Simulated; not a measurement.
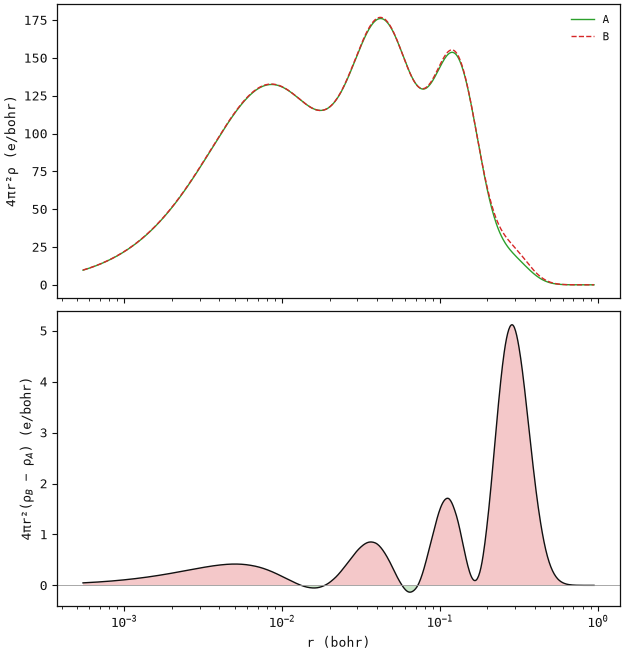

Two charge states of uranium were computed: U⁶¹⁺ in [Ar] 3d10 4s1 4p2 (high spin); U⁶⁰⁺ in [Ar] 3d10 4s2 4p2 (high spin). Theory: scalar-relativistic Kohn-Sham, PBE, spin-polarised, spherical densities, finite nucleus (computed with the in-house radial solver).

The plot shows both radial densities and the radial density of run B less that of run A; on the logarithmic r axis, areas aren't charges.

**Assign A and B and describe the change of the density.**

A is U⁶¹⁺ in [Ar] 3d10 4s1 4p2 (high spin); B is U⁶⁰⁺ in [Ar] 3d10 4s2 4p2 (high spin). B holds 1.0 electrons more than A where the difference is positive (most at r = 0.29 bohr) and hardly less anywhere, a net change of +1. The energy of B less that of A is −4371 eV.

Of two timed runs behind this, the shorter took 0.18 s of wall time and the longer 0.19 s, on one thread (processor not recorded).
